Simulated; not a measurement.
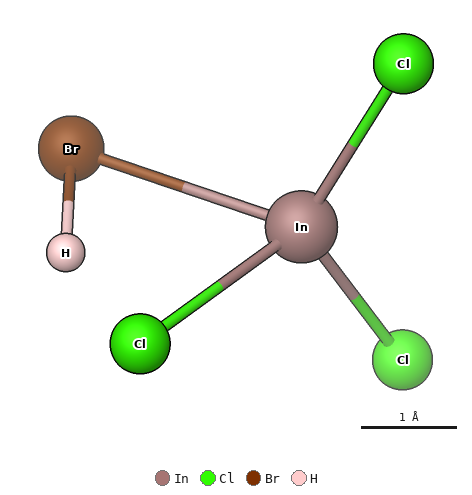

**Figure 1.** The input geometry (ball-and-stick view, seen at a tilt). Sticks mark near contacts.

**Molecular dynamics, with input and output: InHBrCl₃ (part 1 of 3)**

System: InHBrCl₃.
Method: RKS B3LYP-D4/def2-SVP.

It belongs to a series of runs on one base structure; here: dynamics from the highest image of the converged band.

## Output
```
Engine: dft, aarch64-unknown-linux-gnu
Functional definition: B3LYP
  parameter a0 = 0.2
  parameter ax = 0.72
  parameter ac = 0.81
  exchange = (1 - a0 - ax)*slater_x + ax*b88_x + a0*exact_x
  correlation = (1 - ac)*vwn_rpa_c + ac*lyp_c
1253 factors; integrals over basis functions are off by at most 2.3e-4 eV
mean field evaluation 1: about -112790.3541 eV, gradient 2.4e1 eV
mean field evaluation 2: about -112788.5993 eV, gradient 3.5e1 eV
mean field evaluation 4: about -112791.9508 eV, gradient 6.4e-1 eV
mean field evaluation 8: about -112791.9723 eV, gradient 7.1e-2 eV
mean field evaluation 16: about -112791.9723 eV, gradient 2.1e-5 eV
mean field -112791.97232065 eV, -4145.0285296391 hartree, gradient 2.1e-5 eV, S^2 0.000000; 0 other end points of the search recorded, 0 dependent functions left out
the calculation of the forces begins
reference -112791.97259997 eV, -4145.0285399040 hartree; 54, 54 occupied and 63, 63 virtual orbitals, 1253 factors
md step     0: t =     0.00 fs  T =   300.0 K  F+E_penalty+E_count = -112792.37304564 eV  E_kin = 0.155112 eV  conserved = -112792.21793364 eV  (26 SCF iters)
these checks for a lower state are left out or cut short: starts, cluster_reference, orbital_swaps, neighbouring_geometries, increment
1253 factors; integrals over basis functions are off by at most 2.3e-4 eV
mean field -112791.97226211 eV, -4145.0285274878 hartree, gradient 1.6e-5 eV, S^2 0.000000; 0 other end points of the search recorded, 0 dependent functions left out
the calculation of the forces begins
reference -112791.97254139 eV, -4145.0285377513 hartree; 54, 54 occupied and 63, 63 virtual orbitals, 1253 factors
md step     1: t =     0.50 fs  T =   300.1 K  F+E_penalty+E_count = -112792.37308522 eV  E_kin = 0.155152 eV  conserved = -112792.21793366 eV  (24 SCF iters)
[... from here on the SCF iterations and repeated set-up lines of each step are left out, up to the last step ...]
md step     2: t =     1.00 fs  T =   299.8 K  F+E_penalty+E_count = -112792.37293785 eV  E_kin = 0.155004 eV  conserved = -112792.21793365 eV  (24 SCF iters)
md step     3: t =     1.50 fs  T =   299.1 K  F+E_penalty+E_count = -112792.37260493 eV  E_kin = 0.154671 eV  conserved = -112792.21793381 eV  (24 SCF iters)
md step     4: t =     2.00 fs  T =   298.1 K  F+E_penalty+E_count = -112792.37208817 eV  E_kin = 0.154155 eV  conserved = -112792.21793363 eV  (24 SCF iters)
md step     5: t =     2.50 fs  T =   296.8 K  F+E_penalty+E_count = -112792.37139098 eV  E_kin = 0.153458 eV  conserved = -112792.21793326 eV  (24 SCF iters)
md step     6: t =     3.00 fs  T =   295.1 K  F+E_penalty+E_count = -112792.37051794 eV  E_kin = 0.152585 eV  conserved = -112792.21793296 eV  (25 SCF iters)
md step     7: t =     3.50 fs  T =   293.1 K  F+E_penalty+E_count = -112792.36947414 eV  E_kin = 0.151542 eV  conserved = -112792.21793254 eV  (24 SCF iters)
md step     8: t =     4.00 fs  T =   290.8 K  F+E_penalty+E_count = -112792.36826616 eV  E_kin = 0.150334 eV  conserved = -112792.21793234 eV  (24 SCF iters)
md step     9: t =     4.50 fs  T =   288.1 K  F+E_penalty+E_count = -112792.36690068 eV  E_kin = 0.148969 eV  conserved = -112792.21793191 eV  (24 SCF iters)
md step    10: t =     5.00 fs  T =   285.2 K  F+E_penalty+E_count = -112792.36538550 eV  E_kin = 0.147454 eV  conserved = -112792.21793109 eV  (24 SCF iters)
md step    11: t =     5.50 fs  T =   282.0 K  F+E_penalty+E_count = -112792.36373005 eV  E_kin = 0.145800 eV  conserved = -112792.21793053 eV  (24 SCF iters)
md step    12: t =     6.00 fs  T =   278.5 K  F+E_penalty+E_count = -112792.36194348 eV  E_kin = 0.144014 eV  conserved = -112792.21792993 eV  (24 SCF iters)
md step    13: t =     6.50 fs  T =   274.8 K  F+E_penalty+E_count = -112792.36003618 eV  E_kin = 0.142107 eV  conserved = -112792.21792951 eV  (24 SCF iters)
md step    14: t =     7.00 fs  T =   270.9 K  F+E_penalty+E_count = -112792.35801842 eV  E_kin = 0.140090 eV  conserved = -112792.21792885 eV  (24 SCF iters)
md step    15: t =     7.50 fs  T =   266.9 K  F+E_penalty+E_count = -112792.35590171 eV  E_kin = 0.137974 eV  conserved = -112792.21792813 eV  (24 SCF iters)
md step    16: t =     8.00 fs  T =   262.6 K  F+E_penalty+E_count = -112792.35369784 eV  E_kin = 0.135770 eV  conserved = -112792.21792741 eV  (24 SCF iters)
md step    17: t =     8.50 fs  T =   258.2 K  F+E_penalty+E_count = -112792.35141896 eV  E_kin = 0.133492 eV  conserved = -112792.21792667 eV  (24 SCF iters)
md step    18: t =     9.00 fs  T =   253.7 K  F+E_penalty+E_count = -112792.34907763 eV  E_kin = 0.131152 eV  conserved = -112792.21792591 eV  (24 SCF iters)
md step    19: t =     9.50 fs  T =   249.0 K  F+E_penalty+E_count = -112792.34668669 eV  E_kin = 0.128762 eV  conserved = -112792.21792514 eV  (24 SCF iters)
md step    20: t =    10.00 fs  T =   244.3 K  F+E_penalty+E_count = -112792.34425920 eV  E_kin = 0.126335 eV  conserved = -112792.21792431 eV  (24 SCF iters)
md step    21: t =    10.50 fs  T =   239.6 K  F+E_penalty+E_count = -112792.34180858 eV  E_kin = 0.123885 eV  conserved = -112792.21792353 eV  (27 SCF iters)
md step    22: t =    11.00 fs  T =   234.8 K  F+E_penalty+E_count = -112792.33934824 eV  E_kin = 0.121426 eV  conserved = -112792.21792274 eV  (24 SCF iters)
md step    23: t =    11.50 fs  T =   230.1 K  F+E_penalty+E_count = -112792.33689175 eV  E_kin = 0.118970 eV  conserved = -112792.21792197 eV  (24 SCF iters)
md step    24: t =    12.00 fs  T =   225.4 K  F+E_penalty+E_count = -112792.33445273 eV  E_kin = 0.116532 eV  conserved = -112792.21792121 eV  (25 SCF iters)
md step    25: t =    12.50 fs  T =   220.7 K  F+E_penalty+E_count = -112792.33204473 eV  E_kin = 0.114124 eV  conserved = -112792.21792045 eV  (24 SCF iters)
md step    26: t =    13.00 fs  T =   216.2 K  F+E_penalty+E_count = -112792.32968129 eV  E_kin = 0.111762 eV  conserved = -112792.21791967 eV  (24 SCF iters)
md step    27: t =    13.50 fs  T =   211.7 K  F+E_penalty+E_count = -112792.32737594 eV  E_kin = 0.109457 eV  conserved = -112792.21791899 eV  (24 SCF iters)
md step    28: t =    14.00 fs  T =   207.4 K  F+E_penalty+E_count = -112792.32514139 eV  E_kin = 0.107224 eV  conserved = -112792.21791780 eV  (24 SCF iters)
md step    29: t =    14.50 fs  T =   203.2 K  F+E_penalty+E_count = -112792.32299178 eV  E_kin = 0.105075 eV  conserved = -112792.21791715 eV  (24 SCF iters)
md step    30: t =    15.00 fs  T =   199.3 K  F+E_penalty+E_count = -112792.32093936 eV  E_kin = 0.103023 eV  conserved = -112792.21791650 eV  (24 SCF iters)
md step    31: t =    15.50 fs  T =   195.5 K  F+E_penalty+E_count = -112792.31899680 eV  E_kin = 0.101081 eV  conserved = -112792.21791585 eV  (24 SCF iters)
md step    32: t =    16.00 fs  T =   192.0 K  F+E_penalty+E_count = -112792.31717667 eV  E_kin = 0.099261 eV  conserved = -112792.21791531 eV  (24 SCF iters)
md step    33: t =    16.50 fs  T =   188.7 K  F+E_penalty+E_count = -112792.31549107 eV  E_kin = 0.097576 eV  conserved = -112792.21791466 eV  (24 SCF iters)
md step    34: t =    17.00 fs  T =   185.7 K  F+E_penalty+E_count = -112792.31395242 eV  E_kin = 0.096038 eV  conserved = -112792.21791404 eV  (24 SCF iters)
md step    35: t =    17.50 fs  T =   183.1 K  F+E_penalty+E_count = -112792.31257288 eV  E_kin = 0.094660 eV  conserved = -112792.21791328 eV  (24 SCF iters)
md step    36: t =    18.00 fs  T =   180.7 K  F+E_penalty+E_count = -112792.31136516 eV  E_kin = 0.093453 eV  conserved = -112792.21791263 eV  (24 SCF iters)
md step    37: t =    18.50 fs  T =   178.8 K  F+E_penalty+E_count = -112792.31034195 eV  E_kin = 0.092430 eV  conserved = -112792.21791205 eV  (24 SCF iters)
md step    38: t =    19.00 fs  T =   177.2 K  F+E_penalty+E_count = -112792.30951624 eV  E_kin = 0.091605 eV  conserved = -112792.21791132 eV  (24 SCF iters)
md step    39: t =    19.50 fs  T =   176.0 K  F+E_penalty+E_count = -112792.30890182 eV  E_kin = 0.090991 eV  conserved = -112792.21791057 eV  (24 SCF iters)
md step    40: t =    20.00 fs  T =   175.2 K  F+E_penalty+E_count = -112792.30851287 eV  E_kin = 0.090603 eV  conserved = -112792.21790978 eV  (23 SCF iters)
md step    41: t =    20.50 fs  T =   174.9 K  F+E_penalty+E_count = -112792.30836433 eV  E_kin = 0.090455 eV  conserved = -112792.21790926 eV  (23 SCF iters)
md step    42: t =    21.00 fs  T =   175.2 K  F+E_penalty+E_count = -112792.30847048 eV  E_kin = 0.090562 eV  conserved = -112792.21790843 eV  (24 SCF iters)
md step    43: t =    21.50 fs  T =   175.9 K  F+E_penalty+E_count = -112792.30884640 eV  E_kin = 0.090939 eV  conserved = -112792.21790762 eV  (24 SCF iters)
md step    44: t =    22.00 fs  T =   177.2 K  F+E_penalty+E_count = -112792.30950593 eV  E_kin = 0.091599 eV  conserved = -112792.21790649 eV  (27 SCF iters)
md step    45: t =    22.50 fs  T =   179.0 K  F+E_penalty+E_count = -112792.31046293 eV  E_kin = 0.092557 eV  conserved = -112792.21790583 eV  (24 SCF iters)
md step    46: t =    23.00 fs  T =   181.5 K  F+E_penalty+E_count = -112792.31172838 eV  E_kin = 0.093823 eV  conserved = -112792.21790536 eV  (24 SCF iters)
md step    47: t =    23.50 fs  T =   184.5 K  F+E_penalty+E_count = -112792.31331103 eV  E_kin = 0.095406 eV  conserved = -112792.21790503 eV  (24 SCF iters)
md step    48: t =    24.00 fs  T =   188.2 K  F+E_penalty+E_count = -112792.31521668 eV  E_kin = 0.097312 eV  conserved = -112792.21790491 eV  (23 SCF iters)
md step    49: t =    24.50 fs  T =   192.5 K  F+E_penalty+E_count = -112792.31744758 eV  E_kin = 0.099543 eV  conserved = -112792.21790501 eV  (24 SCF iters)
md step    50: t =    25.00 fs  T =   197.5 K  F+E_penalty+E_count = -112792.32000221 eV  E_kin = 0.102097 eV  conserved = -112792.21790534 eV  (24 SCF iters)
md step    51: t =    25.50 fs  T =   203.0 K  F+E_penalty+E_count = -112792.32287538 eV  E_kin = 0.104970 eV  conserved = -112792.21790586 eV  (24 SCF iters)
md step    52: t =    26.00 fs  T =   209.2 K  F+E_penalty+E_count = -112792.32605858 eV  E_kin = 0.108152 eV  conserved = -112792.21790656 eV  (24 SCF iters)
md step    53: t =    26.50 fs  T =   215.9 K  F+E_penalty+E_count = -112792.32954064 eV  E_kin = 0.111633 eV  conserved = -112792.21790738 eV  (23 SCF iters)
md step    54: t =    27.00 fs  T =   223.2 K  F+E_penalty+E_count = -112792.33330859 eV  E_kin = 0.115400 eV  conserved = -112792.21790824 eV  (24 SCF iters)
md step    55: t =    27.50 fs  T =   231.0 K  F+E_penalty+E_count = -112792.33734857 eV  E_kin = 0.119440 eV  conserved = -112792.21790901 eV  (24 SCF iters)
md step    56: t =    28.00 fs  T =   239.3 K  F+E_penalty+E_count = -112792.34164710 eV  E_kin = 0.123737 eV  conserved = -112792.21790970 eV  (24 SCF iters)
md step    57: t =    28.50 fs  T =   248.1 K  F+E_penalty+E_count = -112792.34619180 eV  E_kin = 0.128281 eV  conserved = -112792.21791037 eV  (25 SCF iters)
md step    58: t =    29.00 fs  T =   257.4 K  F+E_penalty+E_count = -112792.35097180 eV  E_kin = 0.133061 eV  conserved = -112792.21791091 eV  (25 SCF iters)
md step    59: t =    29.50 fs  T =   267.0 K  F+E_penalty+E_count = -112792.35597820 eV  E_kin = 0.138067 eV  conserved = -112792.21791119 eV  (25 SCF iters)
md step    60: t =    30.00 fs  T =   277.1 K  F+E_penalty+E_count = -112792.36120444 eV  E_kin = 0.143293 eV  conserved = -112792.21791150 eV  (26 SCF iters)
md step    61: t =    30.50 fs  T =   287.7 K  F+E_penalty+E_count = -112792.36664516 eV  E_kin = 0.148733 eV  conserved = -112792.21791183 eV  (26 SCF iters)
md step    62: t =    31.00 fs  T =   298.6 K  F+E_penalty+E_count = -112792.37229560 eV  E_kin = 0.154384 eV  conserved = -112792.21791204 eV  (25 SCF iters)
md step    63: t =    31.50 fs  T =   309.9 K  F+E_penalty+E_count = -112792.37815115 eV  E_kin = 0.160239 eV  conserved = -112792.21791241 eV  (25 SCF iters)
md step    64: t =    32.00 fs  T =   321.6 K  F+E_penalty+E_count = -112792.38420552 eV  E_kin = 0.166293 eV  conserved = -112792.21791294 eV  (25 SCF iters)
md step    65: t =    32.50 fs  T =   333.7 K  F+E_penalty+E_count = -112792.39044983 eV  E_kin = 0.172536 eV  conserved = -112792.21791353 eV  (25 SCF iters, 3 dispersion substeps)
md step    66: t =    33.00 fs  T =   346.1 K  F+E_penalty+E_count = -112792.39687219 eV  E_kin = 0.178958 eV  conserved = -112792.21791455 eV  (25 SCF iters, 3 dispersion substeps)
md step    67: t =    33.50 fs  T =   358.9 K  F+E_penalty+E_count = -112792.40345602 eV  E_kin = 0.185540 eV  conserved = -112792.21791585 eV  (28 SCF iters, 3 dispersion substeps)
md step    68: t =    34.00 fs  T =   371.9 K  F+E_penalty+E_count = -112792.41018044 eV  E_kin = 0.192263 eV  conserved = -112792.21791744 eV  (24 SCF iters, 3 dispersion substeps)
md step    69: t =    34.50 fs  T =   385.1 K  F+E_penalty+E_count = -112792.41702025 eV  E_kin = 0.199101 eV  conserved = -112792.21791934 eV  (24 SCF iters, 3 dispersion substeps)
md step    70: t =    35.00 fs  T =   398.5 K  F+E_penalty+E_count = -112792.42394644 eV  E_kin = 0.206025 eV  conserved = -112792.21792130 eV  (24 SCF iters, 3 dispersion substeps)
md step    71: t =    35.50 fs  T =   412.0 K  F+E_penalty+E_count = -112792.43092793 eV  E_kin = 0.213005 eV  conserved = -112792.21792334 eV  (24 SCF iters, 3 dispersion substeps)
md step    72: t =    36.00 fs  T =   425.5 K  F+E_penalty+E_count = -112792.43793284 eV  E_kin = 0.220008 eV  conserved = -112792.21792530 eV  (24 SCF iters, 3 dispersion substeps)
md step    73: t =    36.50 fs  T =   439.0 K  F+E_penalty+E_count = -112792.44493034 eV  E_kin = 0.227004 eV  conserved = -112792.21792675 eV  (24 SCF iters, 3 dispersion substeps)
md step    74: t =    37.00 fs  T =   452.5 K  F+E_penalty+E_count = -112792.45189389 eV  E_kin = 0.233966 eV  conserved = -112792.21792814 eV  (24 SCF iters, 3 dispersion substeps)
md step    75: t =    37.50 fs  T =   465.9 K  F+E_penalty+E_count = -112792.45880142 eV  E_kin = 0.240872 eV  conserved = -112792.21792911 eV  (24 SCF iters, 3 dispersion substeps)
md step    76: t =    38.00 fs  T =   479.1 K  F+E_penalty+E_count = -112792.46563784 eV  E_kin = 0.247708 eV  conserved = -112792.21792964 eV  (24 SCF iters, 3 dispersion substeps)
md step    77: t =    38.50 fs  T =   492.2 K  F+E_penalty+E_count = -112792.47239530 eV  E_kin = 0.254466 eV  conserved = -112792.21792972 eV  (24 SCF iters, 3 dispersion substeps)
md step    78: t =    39.00 fs  T =   505.1 K  F+E_penalty+E_count = -112792.47907283 eV  E_kin = 0.261143 eV  conserved = -112792.21792945 eV  (24 SCF iters, 3 dispersion substeps)
md step    79: t =    39.50 fs  T =   517.8 K  F+E_penalty+E_count = -112792.48567491 eV  E_kin = 0.267746 eV  conserved = -112792.21792905 eV  (24 SCF iters, 3 dispersion substeps)
md step    80: t =    40.00 fs  T =   530.5 K  F+E_penalty+E_count = -112792.49220867 eV  E_kin = 0.274280 eV  conserved = -112792.21792849 eV  (24 SCF iters, 3 dispersion substeps)
md step    81: t =    40.50 fs  T =   543.0 K  F+E_penalty+E_count = -112792.49868161 eV  E_kin = 0.280753 eV  conserved = -112792.21792819 eV  (24 SCF iters, 3 dispersion substeps)
md step    82: t =    41.00 fs  T =   555.4 K  F+E_penalty+E_count = -112792.50509767 eV  E_kin = 0.287169 eV  conserved = -112792.21792821 eV  (24 SCF iters, 3 dispersion substeps)
md step    83: t =    41.50 fs  T =   567.7 K  F+E_penalty+E_count = -112792.51145514 eV  E_kin = 0.293526 eV  conserved = -112792.21792872 eV  (24 SCF iters, 3 dispersion substeps)
md step    84: t =    42.00 fs  T =   579.9 K  F+E_penalty+E_count = -112792.51774473 eV  E_kin = 0.299815 eV  conserved = -112792.21792970 eV  (24 SCF iters, 3 dispersion substeps)
md step    85: t =    42.50 fs  T =   591.9 K  F+E_penalty+E_count = -112792.52394946 eV  E_kin = 0.306019 eV  conserved = -112792.21793093 eV  (24 SCF iters, 3 dispersion substeps)
md step    86: t =    43.00 fs  T =   603.7 K  F+E_penalty+E_count = -112792.53004644 eV  E_kin = 0.312114 eV  conserved = -112792.21793249 eV  (24 SCF iters, 3 dispersion substeps)
md step    87: t =    43.50 fs  T =   615.2 K  F+E_penalty+E_count = -112792.53600906 eV  E_kin = 0.318075 eV  conserved = -112792.21793429 eV  (24 SCF iters, 3 dispersion substeps)
md step    88: t =    44.00 fs  T =   626.4 K  F+E_penalty+E_count = -112792.54180999 eV  E_kin = 0.323874 eV  conserved = -112792.21793551 eV  (24 SCF iters, 3 dispersion substeps)
md step    89: t =    44.50 fs  T =   637.3 K  F+E_penalty+E_count = -112792.54742664 eV  E_kin = 0.329490 eV  conserved = -112792.21793642 eV  (24 SCF iters, 3 dispersion substeps)
md step    90: t =    45.00 fs  T =   647.7 K  F+E_penalty+E_count = -112792.55284276 eV  E_kin = 0.334906 eV  conserved = -112792.21793675 eV  (23 SCF iters, 3 dispersion substeps)
md step    91: t =    45.50 fs  T =   657.8 K  F+E_penalty+E_count = -112792.55805151 eV  E_kin = 0.340115 eV  conserved = -112792.21793666 eV  (27 SCF iters, 3 dispersion substeps)
md step    92: t =    46.00 fs  T =   667.5 K  F+E_penalty+E_count = -112792.56305541 eV  E_kin = 0.345119 eV  conserved = -112792.21793592 eV  (24 SCF iters, 3 dispersion substeps)
md step    93: t =    46.50 fs  T =   676.8 K  F+E_penalty+E_count = -112792.56786614 eV  E_kin = 0.349931 eV  conserved = -112792.21793466 eV  (24 SCF iters, 3 dispersion substeps)
md step    94: t =    47.00 fs  T =   685.8 K  F+E_penalty+E_count = -112792.57250212 eV  E_kin = 0.354569 eV  conserved = -112792.21793317 eV  (24 SCF iters, 3 dispersion substeps)
md step    95: t =    47.50 fs  T =   694.4 K  F+E_penalty+E_count = -112792.57698490 eV  E_kin = 0.359053 eV  conserved = -112792.21793176 eV  (24 SCF iters, 3 dispersion substeps)
md step    96: t =    48.00 fs  T =   702.9 K  F+E_penalty+E_count = -112792.58133533 eV  E_kin = 0.363405 eV  conserved = -112792.21793075 eV  (24 SCF iters, 3 dispersion substeps)
md step    97: t =    48.50 fs  T =   711.0 K  F+E_penalty+E_count = -112792.58556947 eV  E_kin = 0.367639 eV  conserved = -112792.21793028 eV  (24 SCF iters, 3 dispersion substeps)
```

Time and hardware: the B3LYP-D4/def2-SVP dynamics run behind this (6 atoms in its input) took 7.9 min on 4 threads of Arm Neoverse V1, with a peak memory of 0.35 GiB. The command was `dft run input.yaml --threads 4 --pin off --max-ram 5120MiB --backend cpu --events-out ev --progress --plain --runs-dir out`. The host was shared, so the time is rough. The program was a development build.
